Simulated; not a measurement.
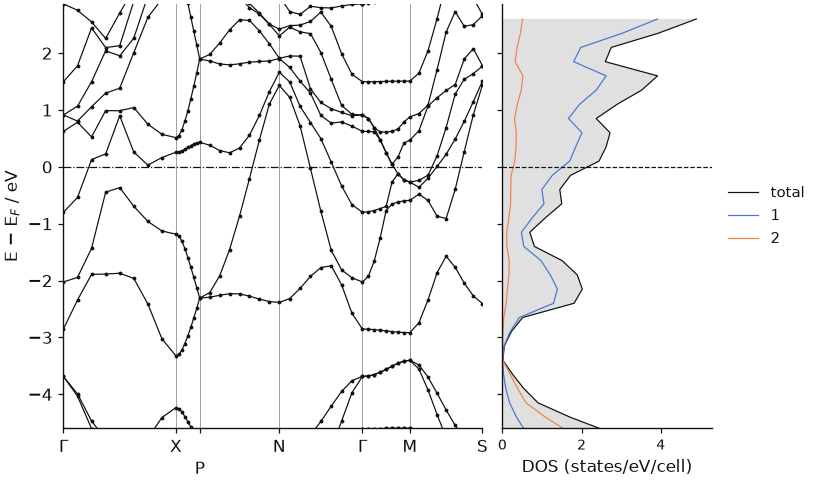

Band structure and density of states. Energies are counted from the Fermi level. The path runs straight from each named point to the next. The partial curves are projected on Löwdin-orthogonalised atomic shells.

Structure: Hf₂ZnN₂, space group I4/mmm (No. 139), 5 atoms in the cell.

Level of theory: DFT with r2SCAN, PAW plane waves, no spin polarisation, 10×10×6 k mesh, 500 eV cutoff.

Assign each number in the legend. The candidates: Hf 5d, N 2p.

Answer. 1 is Hf 5d; 2 is N 2p.

Does this material conduct, going by its bands?

Answer. A metal: 3 bands cross the Fermi level along this path.

The structure was built from a prototype or by substitution, so it need not be a known phase. The atoms aren't at rest in this cell (largest force 6.6 eV/Å), so the relaxed material can differ. The cell is at −8 GPa in this functional. Spin-orbit coupling is left out, which matters for Hf.

Run time: the run behind this (5 atoms in its input) took 96 s on one thread (processor not recorded). The program was a development build.
